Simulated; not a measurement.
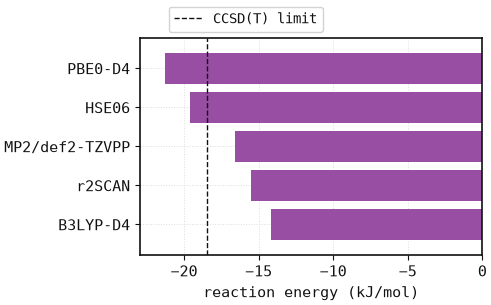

Electronic reaction energy of CH₇FOSi₂ (C[SiH](F)[SiH2]O) + HCl (Cl) → CH₆ClFSi₂ (C[SiH](F)[SiH2]Cl) + H₂O (O) (SMILES in brackets) at several levels (functionals in def2-TZVPP unless a basis is named), isolated molecules at PBE0-D4 triple-zeta geometries, minima by their frequencies, no zero-point or thermal terms. The line is frozen-core CCSD(T) at the basis limit (MP2 extrapolated from triple and quadruple zeta, plus CCSD(T) less MP2 in a smaller set). No dispersion term is added to HSE06 and r2SCAN. The distance of MP2/def2-TZVPP to the limit includes basis error. The limit lies 5.8 kJ/mol from CCSD(T)/def2-TZVPP, so the line itself is uncertain by a part of that.

**What range do the values span, the line included?**

From −21.3 kJ/mol (PBE0-D4) to −14.2 kJ/mol (B3LYP-D4).

**Give the values.**

```tsv
level	kJ/mol	less CCSD(T) limit
PBE0-D4	−21.3	−2.8
HSE06	−19.6	−1.1
MP2/def2-TZVPP	−16.6	1.9
r2SCAN	−15.5	3.0
B3LYP-D4	−14.2	4.3
CCSD(T) limit	−18.5	0.0
```

Note: one conformer of each flexible molecule.
